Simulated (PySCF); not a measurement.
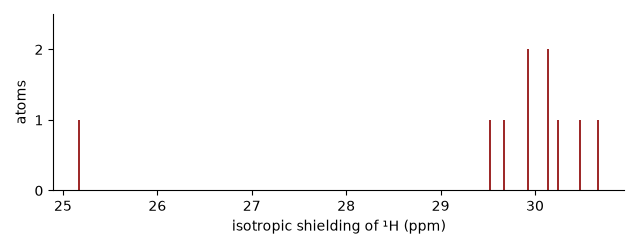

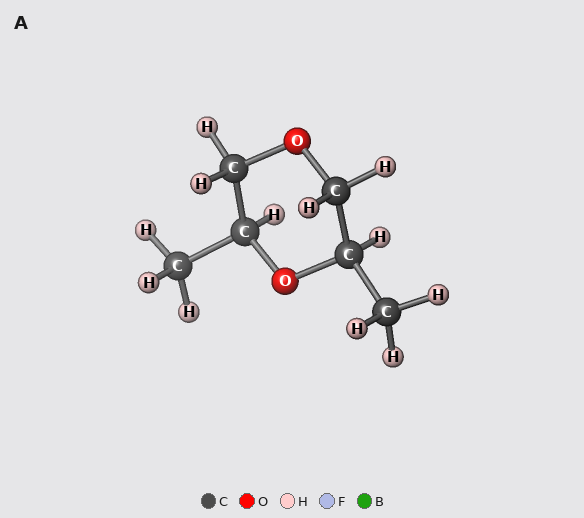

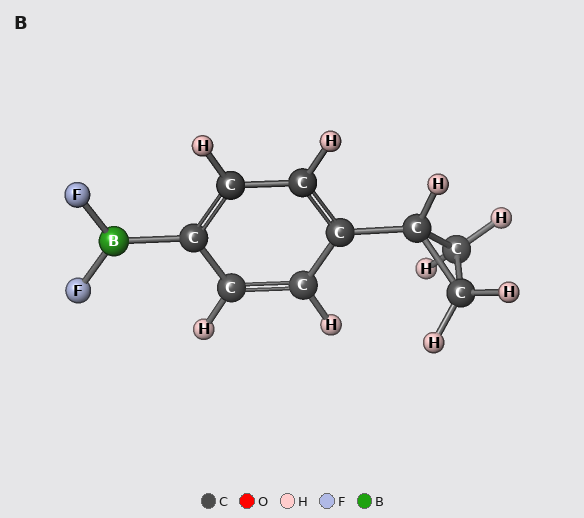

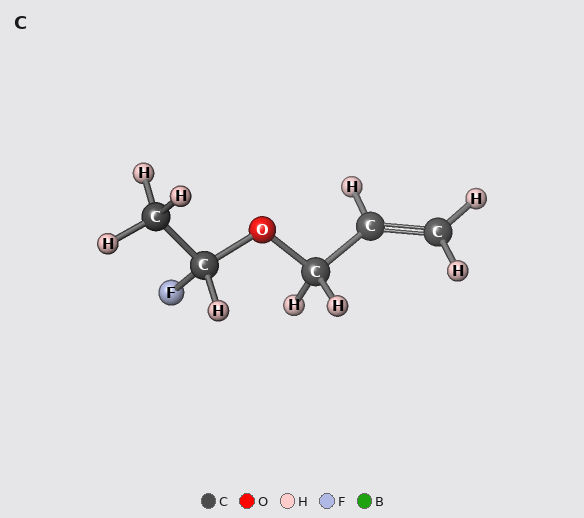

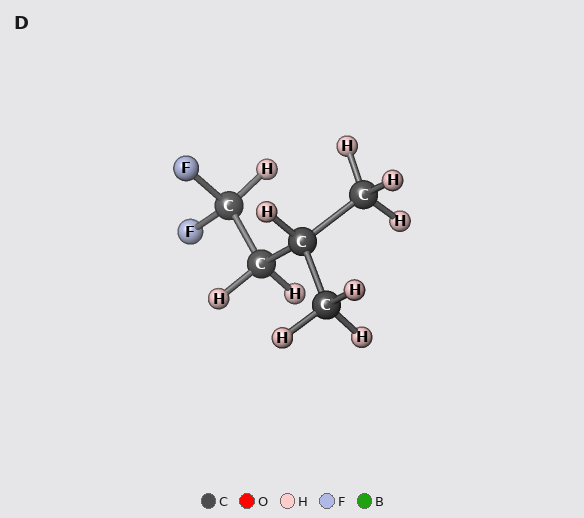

The sticks are computed shieldings of one of the molecules, for one fixed geometry (PBE0-D3(BJ)/def2-SVP) without averaging over rotations. Low shielding means a high chemical shift. Method: GIAO PBE0/pcSseg-1 NMR shielding, non-relativistic, IEF-PCM water (PySCF 2.14.0).

Match the spectrum to a structure.

D, `CC(C)CC(F)F`. Its 10 H atoms give lines at 25.17, 29.53, 29.67, 29.93 (2 atoms), 30.14 (2 atoms), 30.25, 30.47, 30.67 ppm.

Run times: 4 timed runs behind this (PBE0/pcSseg-1 NMR shielding; inputs of 16 to 21 atoms) took 14 to 47 s of wall time each, on one thread (processor not recorded).
